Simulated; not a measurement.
# Run report: C$_{16}$H$_{7}$N$_{2}$, geometry relaxation (part 2 of 2)

The same run, continued: C$_{16}$H$_{7}$N$_{2}$ (slab, 25 atoms in the cell); DFT LDA, scalar-relativistic, plane waves, PAW, PAW set soft_1, spin-polarised; cutoff 420 eV, 3×3×1 k-mesh, Gaussian smearing of 0.05 eV, collinear spins. The input holds or restrains some coordinates. It belongs to a series of runs on one base structure; here: end point B relaxed.

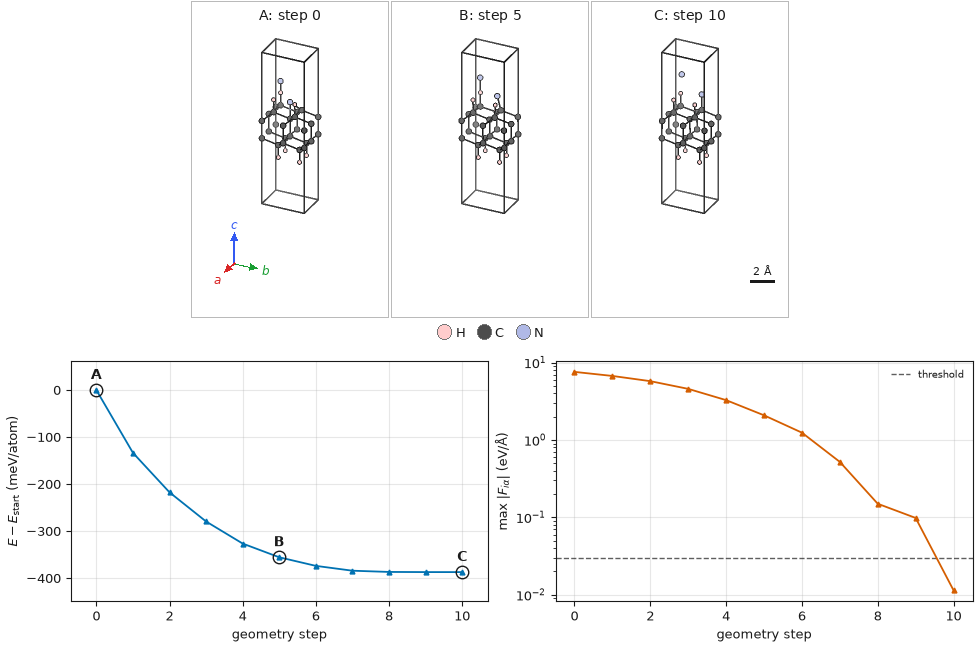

Fig. 1: Frames of the restrained relaxation (ball-and-stick view of the cell of the calculation, with the vacuum cut short (origin shifted), seen slightly off an axis) above the curves, on which the letters mark them (the first geometry is step 0 here and step 1 in the log).

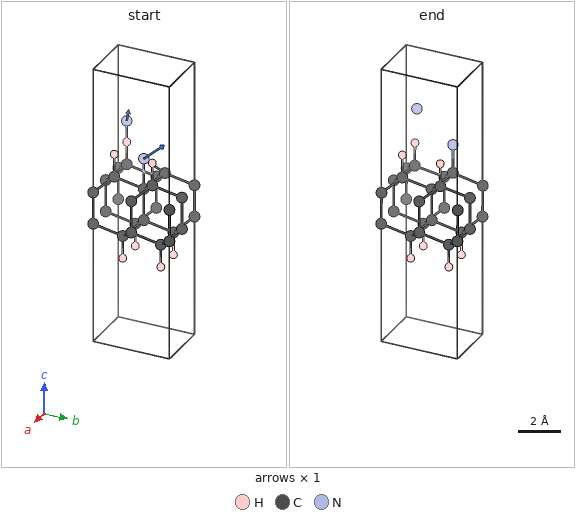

Fig. 2: Before (left) and after (right) the restrained relaxation, at one scale (ball-and-stick view of the cell of the calculation, with the vacuum cut short (origin shifted), seen slightly off an axis). The blue arrows give the displacements, at true length. N25 moves most: 1.52 Å. By element the largest moves are N 1.52 Å, C 0.07 Å, H 0.05 Å. The lattice vectors keep their values. Among the contacts that change: C16–N25 1.485 → 2.424 Å, H22–N24 1.040 → 1.662 Å, C17–N25 1.751 → 1.378 Å, C19–H22 1.100 → 1.127 Å. Near contacts open: C16–N25 (1.49 → 2.42 Å), H22–N24 (1.04 → 1.66 Å). Among the angles that change: C16–C17–N25 53.1° → 110.4°, C13–C17–N25 125.2° → 110.1°, C19–C13–C20 109.5° → 111.7°. The energy falls by 387 meV per atom in 10 geometry steps. The largest force component left free by the constraints goes from 7.6 to 0.011 eV/Å. (Atoms are counted from 1 in the order of the input.)

```
Magnetization: 1.0000 μB (41.0000 up, 40.0000 down)
Absolute magnetization: 4.6555 μB (∫|ρ↑−ρ↓|, with the PAW one-centre terms)
Spin contamination: 1.7831 ħ² per cell (⟨S²⟩ above its minimum at these occupations)
Per-site moments (μB) at R_I (Å): [(7.834668037331738e-5, 0.45374996203028245), (0.0006149579302204317, 0.45374996203028245), (7.834668037334071e-5, 0.45374996203028245), (-0.0012018339389158036, 0.45374996203028245), (-0.0010616589173529473, 0.45374996203028245), (1.4103184869240795e-5, 0.45374996203028245), (-0.0010616589173529458, 0.45374996203028245), (-0.006954560015298243, 0.45374996203028245), (0.0003598662573095542, 0.6306778822864615), (0.002457668833035906, 0.6314604836570542), (0.00035986625730951774, 0.6306778822864615), (-0.0027297212711284986, 0.6314072090546644), (-0.046003996977964624, 0.6274075922696838), (-0.0032302488368732853, 0.6305739078661854), (-0.04600399697796472, 0.627407592269684), (-0.04969081085089564, 0.6301429939267661), (0.009504655149003132, 0.5685636433935636), (-0.0017473747168642033, 0.4582390458817212), (0.03129996986365721, 0.46502948686552936), (-0.0017473747168641682, 0.4582390458817212), (-0.0019933641367887263, 0.4582390458817212), (0.005894199191459097, 0.46502948686552936), (-0.0019933641367887553, 0.4582390458817212), (1.6489022313402295, 0.6855023647255767), (-0.7217795968722501, 0.5685636433935636)]
Free energy (F): -4736.637627 eV
Harris-Foulkes:  -4736.637627 eV  (|F-HF|=2.11e-8)
Internal energy: -4736.637627 eV  (E = F + TS)
E sigma→0 (E₀):  -4736.637627 eV
Fermi energy:    0.066280 eV
--- Per-component energies (eV) ---
  E_band       = -664.032514
  E_kinetic    = 1766.712876
  E_local      = -38771.493569  (includes V_loc(G=0)·N_el)
  E_nonlocal   = 466.407883
  E_hartree    = 18606.038495
  E_xc         = -926.104307
  E_vxc        = -1154.458290  (∫ρ·V_xc dr)
  E_paw        = -1720.305380  (= ΣΔE_a)
  E_vpaw       = -183.263995  (= ΣTr[D̂ρ^β])
  E_aug_tail   = -0.005141  (compensation charges beyond the density's cutoff)
  E_ewald      = 15840.946109
[...]
  E_core_change = 1.165408  (= ΣΔE_core)
  E_smearing   = -0.000000  (= −TS)
  E_closure    = 0.000000  (closes the sum)
  Σ components = -4736.637627   (vs F -4736.637627, Δ=0.00e0)
--- Forces (eV/Å), atoms counted from 1 ---
  atom   1  H     -0.00508323    -0.00023135    -0.28490380
  atom   2  H      0.00577828    -0.00333609    -0.29457908
  atom   3  H     -0.00234125     0.00451788    -0.28490380
  atom   4  H      0.00504548    -0.00291301    -0.28006664
  atom   5  C      0.04293485     0.02318517     1.44794994
  atom   6  C     -0.04471744     0.02581762     1.39246768
  atom   7  C      0.00138848    -0.04877525     1.44794994
  atom   8  C     -0.00083107     0.00047982     1.55691205
  atom   9  C     -0.06577402    -0.31405225    -1.18544380
  atom  10  C      0.06982539    -0.04031371    -1.26187792
  atom  11  C      0.23909022     0.21398810    -1.18544380
  atom  12  C     -0.23966641     0.13837147    -1.07158036
  atom  13  C      0.00025725    -0.00101078    -0.00314817
  atom  14  C      0.00000144    -0.00000083    -0.00430574
  atom  15  C      0.00100399     0.00028261    -0.00314817
  atom  16  C     -0.00414793     0.00239481    -0.00317893
  atom  17  C     -0.00175897     0.00101554     0.00365219
  atom  18  C     -0.00720877     0.00184001     0.01058897
  atom  19  C      0.00615951    -0.00355619    -0.00645037
  atom  20  C     -0.00519788     0.00532297     0.01058897
  atom  21  H      0.00225428     0.00690205    -0.00056239
  atom  22  H      0.01141646    -0.00659130    -0.00339627
  atom  23  H     -0.00485021    -0.00540329    -0.00056239
  atom  24  N     -0.00158698     0.00091624     0.00501442
  atom  25  N     -0.00198120     0.00114385    -0.00173452
  max |Σ_I F_I| component: 1.62e-4 eV/Å
--- Relaxed structure (11 steps of the walk, 11 accepted, 0 SCFs on fresh bases) ---
  F+E_penalty+E_count = -4736.63762669 eV   max|allowed force component| = 1.142e-2 eV/Å
  atoms:
    - { symbol: H, position: [0.16666668500000006, 0.16666664000000023, 0.056254280000000004] }
    - { symbol: H, position: [0.66666673, 0.1666666350000002, 0.056254280000000004] }
    - { symbol: H, position: [0.1666666850000001, 0.6666666750000002, 0.056254280000000004] }
    - { symbol: H, position: [0.66666673, 0.6666666350000002, 0.056254280000000004] }
    - { symbol: C, position: [0.16666668500000006, 0.16666664000000023, 0.11813398] }
    - { symbol: C, position: [0.66666673, 0.1666666350000002, 0.11813398] }
    - { symbol: C, position: [0.1666666850000001, 0.6666666750000002, 0.11813398] }
    - { symbol: C, position: [0.66666673, 0.6666666350000002, 0.11813398] }
    - { symbol: C, position: [-0.166666665, 0.33333332000000027, 0.14712097000000002] }
    - { symbol: C, position: [0.33333337, 0.33333331500000024, 0.14712097000000002] }
    - { symbol: C, position: [-0.1666666650000001, 0.8333333450000002, 0.14712097000000002] }
    - { symbol: C, position: [0.33333337999999996, 0.8333333100000002, 0.14712097000000002] }
    - { symbol: C, position: [-0.16902256217591408, 0.3374030783002435, 0.23312316557067464] }
    - { symbol: C, position: [0.33317313885354005, 0.33341343057323025, 0.23323575670689267] }
    - { symbol: C, position: [-0.1690225621759141, 0.8316194838756711, 0.23312316557067464] }
    - { symbol: C, position: [0.33683483821186605, 0.8315825808940672, 0.23322419343953013] }
    - { symbol: C, position: [-0.00032328167558836934, 0.000161640837794388, 0.2636906758353232] }
    - { symbol: C, position: [0.49950409855836264, 0.00010240584842297718, 0.2605809798172109] }
    - { symbol: C, position: [-0.0003004348803185286, 0.5001502174401594, 0.25906843311090155] }
    - { symbol: C, position: [0.49950409855836253, 0.5003934955932149, 0.2605809798172109] }
    - { symbol: H, position: [0.5001909262900455, -0.001278045128398222, 0.3230719517341661] }
    - { symbol: H, position: [-0.0032225786540250323, 0.5016112893270127, 0.3224822941035416] }
    - { symbol: H, position: [0.5001909262900455, 0.5010871188383531, 0.3230719517341661] }
    - { symbol: N, position: [-0.034119400989454374, 0.5170597004947273, 0.4156576013664014] }
    - { symbol: N, position: [-0.001500445541326223, 1.0007502227706633, 0.34122743689847845] }
```

### Trajectory as extended XYZ (Å, eV, eV/Å), 4 of the 11 frames kept, from step=1 to step=11
```
25
Lattice="5.0487 0.0000 0.0000 2.5244 4.3723 0.0000 0.0000 0.0000 17.7764" Properties=species:S:1:pos:R:3:forces:R:3 step=1 energy=-4726.96192
H     1.2622    0.7287    1.0000    0.0033  -0.0163  -0.3037
H     3.7866    0.7287    1.0000   -0.0019   0.0011  -0.3379
H     2.5244    2.9149    1.0000    0.0158   0.0053  -0.3037
H     5.0487    2.9149    1.0000    0.0313  -0.0181  -0.3147
C     1.2622    0.7287    2.1000   -0.0055  -0.0119   1.8074
C     3.7866    0.7287    2.1000    0.0145  -0.0083   1.4935
C     2.5244    2.9149    2.1000    0.0076   0.0107   1.8074
C     5.0487    2.9149    2.1000   -0.0620   0.0358   1.7462
C     0.0000    1.4574    2.6153   -0.1086  -0.2314  -1.0177
C     2.5244    1.4574    2.6153    0.0702  -0.0405  -0.8967
C     1.2622    3.6436    2.6153    0.1461   0.2097  -1.0177
C     3.7866    3.6436    2.6153    0.3188  -0.1841  -2.8828
C     0.0000    1.4574    4.1611    0.8716   0.1210   1.7379
C     2.5244    1.4574    4.1611   -0.7908   0.4565   0.6720
C     1.2622    3.6436    4.1611    0.3310  -0.8153   1.7379
C     3.7866    3.6436    4.1611   -0.4442   0.2565  -2.8563
C     0.0000    0.0000    4.6764    0.9734  -0.5620  -1.4544
C     2.5244    0.0000    4.6764    3.8419   2.2380  -3.3250
C     1.2622    2.1862    4.6764    0.0513  -0.0296  -7.5770
C     3.7866    2.1862    4.6764   -0.0172  -4.4462  -3.3250
H     2.5244    0.0000    5.7764    1.7429   1.0951   0.8202
H     1.2622    2.1862    5.7764   -0.0458   0.0264  -0.9887
H     3.7866    2.1862    5.7764   -0.0769  -2.0570   0.8202
N     1.2622    2.1862    6.8164    0.0559  -0.0323   6.5492
N     3.7866    3.6436    5.6464   -6.9230   3.9970   7.4100
25
Lattice="5.0487 0.0000 0.0000 2.5244 4.3723 0.0000 0.0000 0.0000 17.7764" Properties=species:S:1:pos:R:3:forces:R:3 step=4 energy=-4733.94764
H     1.2622    0.7287    1.0000   -0.0026  -0.0208  -0.2885
H     3.7866    0.7287    1.0000    0.0001  -0.0001  -0.3120
H     2.5244    2.9149    1.0000    0.0167   0.0126  -0.2885
H     5.0487    2.9149    1.0000    0.0511  -0.0295  -0.3012
C     1.2622    0.7287    2.1000    0.0061   0.0085   1.5438
C     3.7866    0.7287    2.1000    0.0099  -0.0057   1.4739
C     2.5244    2.9149    2.1000   -0.0043  -0.0095   1.5438
C     5.0487    2.9149    2.1000   -0.0003   0.0002   1.7326
C     0.0000    1.4574    2.6153   -0.0581  -0.4482  -1.1522
C     2.5244    1.4574    2.6153    0.0785  -0.0453  -1.7119
C     1.2622    3.6436    2.6153    0.3591   0.2745  -1.1522
C     3.7866    3.6436    2.6153    0.3924  -0.2266  -1.7869
C     0.0183    1.4387    4.1731   -0.1097   0.0372  -0.4338
C     2.5213    1.4592    4.1358    0.3761  -0.2171  -0.2464
C     1.2876    3.6372    4.1731   -0.0871   0.0765  -0.4338
C     3.8138    3.6279    4.1472    1.3053  -0.7536  -1.6743
C     0.0494   -0.0285    4.6348    1.3595  -0.7849   1.2754
C     2.5760    0.0316    4.6326   -0.2796  -0.7121  -0.0061
C     1.2659    2.1840    4.5630    0.1041  -0.0601   0.3698
C     3.7850    2.1257    4.6326    0.4769   0.5981  -0.0061
H     2.5790    0.0848    5.7571    0.2154  -0.0812  -0.5226
H     1.2667    2.1836    5.8066    0.0307  -0.0177  -0.6382
H     3.7405    2.0964    5.7571    0.1780  -0.1459  -0.5226
N     1.2853    2.1728    7.0474    0.1531  -0.0884   1.3257
N     3.3274    3.9087    5.8874   -4.5730   2.6402   2.2134
25
Lattice="5.0487 0.0000 0.0000 2.5244 4.3723 0.0000 0.0000 0.0000 17.7764" Properties=species:S:1:pos:R:3:forces:R:3 step=8 energy=-4736.56347
H     1.2622    0.7287    1.0000   -0.0023  -0.0047  -0.2804
H     3.7866    0.7287    1.0000    0.0100  -0.0058  -0.3016
H     2.5244    2.9149    1.0000    0.0030   0.0044  -0.2804
H     5.0487    2.9149    1.0000    0.0230  -0.0133  -0.2784
C     1.2622    0.7287    2.1000    0.0357   0.0355   1.4495
C     3.7866    0.7287    2.1000   -0.0325   0.0188   1.3723
C     2.5244    2.9149    2.1000   -0.0129  -0.0486   1.4495
C     5.0487    2.9149    2.1000    0.0195  -0.0113   1.5592
C     0.0000    1.4574    2.6153   -0.0671  -0.4081  -1.1295
C     2.5244    1.4574    2.6153    0.1541  -0.0890  -1.4054
C     1.2622    3.6436    2.6153    0.3199   0.2621  -1.1295
C     3.7866    3.6436    2.6153   -0.0799   0.0461  -1.3215
C     0.0043    1.4663    4.1521    0.0757  -0.0557  -0.1151
C     2.5301    1.4541    4.1411   -0.0137   0.0079  -0.0854
C     1.2566    3.6354    4.1521    0.0861  -0.0377  -0.1151
C     3.8151    3.6271    4.1324   -0.0739   0.0427   0.2344
C     0.0246   -0.0142    4.6850   -0.0324   0.0187   0.2934
C     2.5318   -0.0018    4.6300    0.0521   0.0433   0.3219
C     1.2672    2.1832    4.5873    0.0318  -0.0184   0.1291
C     3.7918    2.1806    4.6300   -0.0114  -0.0667   0.3219
H     2.5180    0.0142    5.7529   -0.0080  -0.0929  -0.3448
H     1.2760    2.1782    5.7274   -0.0515   0.0297  -0.0241
H     3.7711    2.1846    5.7529    0.0765   0.0534  -0.3448
N     1.2966    2.1663    7.2500    0.0183  -0.0105   0.2371
N     2.6628    4.2924    6.0716   -0.5207   0.3006  -0.2117
25
Lattice="5.0487 0.0000 0.0000 2.5244 4.3723 0.0000 0.0000 0.0000 17.7764" Properties=species:S:1:pos:R:3:forces:R:3 step=11 energy=-4736.63763
H     1.2622    0.7287    1.0000   -0.0051  -0.0002  -0.2849
H     3.7866    0.7287    1.0000    0.0058  -0.0033  -0.2946
H     2.5244    2.9149    1.0000   -0.0023   0.0045  -0.2849
H     5.0487    2.9149    1.0000    0.0050  -0.0029  -0.2801
C     1.2622    0.7287    2.1000    0.0429   0.0232   1.4480
C     3.7866    0.7287    2.1000   -0.0447   0.0258   1.3925
C     2.5244    2.9149    2.1000    0.0014  -0.0488   1.4480
C     5.0487    2.9149    2.1000   -0.0008   0.0005   1.5569
C     0.0000    1.4574    2.6153   -0.0658  -0.3141  -1.1854
C     2.5244    1.4574    2.6153    0.0698  -0.0403  -1.2619
C     1.2622    3.6436    2.6153    0.2391   0.2140  -1.1854
C     3.7866    3.6436    2.6153   -0.2397   0.1384  -1.0716
C    -0.0016    1.4752    4.1441    0.0003  -0.0010  -0.0031
C     2.5238    1.4578    4.1461    0.0000   0.0000  -0.0043
C     1.2460    3.6361    4.1441    0.0010   0.0003  -0.0031
C     3.7998    3.6360    4.1459   -0.0041   0.0024  -0.0032
C    -0.0012    0.0007    4.6875   -0.0018   0.0010   0.0037
C     2.5221    0.0004    4.6322   -0.0072   0.0018   0.0106
C     1.2610    2.1868    4.6053    0.0062  -0.0036  -0.0065
C     3.7850    2.1879    4.6322   -0.0052   0.0053   0.0106
H     2.5221   -0.0056    5.7431    0.0023   0.0069  -0.0006
H     1.2500    2.1932    5.7326    0.0114  -0.0066  -0.0034
H     3.7903    2.1909    5.7431   -0.0049  -0.0054  -0.0006
N     1.1330    2.2608    7.3889   -0.0016   0.0009   0.0050
N     2.5187    4.3756    6.0658   -0.0020   0.0011  -0.0017
```

### Key numbers

| quantity | value |
| --- | --- |
| outcome | converged under the restraints of the input |
| electrons treated | 81 |
| free energy | −4736.6376 eV |
| Fermi energy | 0.066 eV |
| net moment of the cell | 1.00 μB |
| integrated absolute moment | 4.66 μB |
| final volume | 392.41 Å³ |
| largest force (length of the vector) at the end, held atoms and coordinates included | 1.557 eV/Å |
| wall time | 82 s (CPU time 2.7 min) |
| peak memory | 0.64 GiB |

### Notes

Warnings of the run: the PAW datasets were made with another functional.
